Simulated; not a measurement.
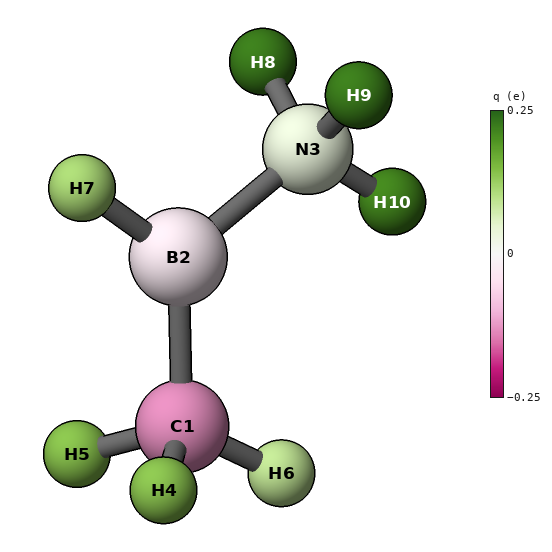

Atoms are coloured by their Mulliken charges. Charge +1, singlet. The geometry was computed by an optimisation with PBE-D4/def2-SVP. No frequency run is at hand to confirm it as a minimum. Level of theory: RKS PBE-D4/def2-SVP.

Question: Which atom carries the highest charge (most positive or least negative)?

Answer: H8, H9 (0.22 e).

Question: And the lowest?

Answer: C1 (−0.13 e).

Give the Mulliken charges atom by atom.

| atom | value (e) |
| --- | --- |
| C1 | −0.13 |
| B2 | −0.03 |
| N3 | 0.03 |
| H4 | 0.14 |
| H5 | 0.14 |
| H6 | 0.09 |
| H7 | 0.11 |
| H8 | 0.22 |
| H9 | 0.22 |
| H10 | 0.21 |

Mulliken values depend strongly on the basis set and can even reverse the polarity of a bond.

The run behind this (10 atoms in its input) took 26 s of wall time on 2 threads of Arm Neoverse V1. The host was shared, so the time is rough. The program was a development build.
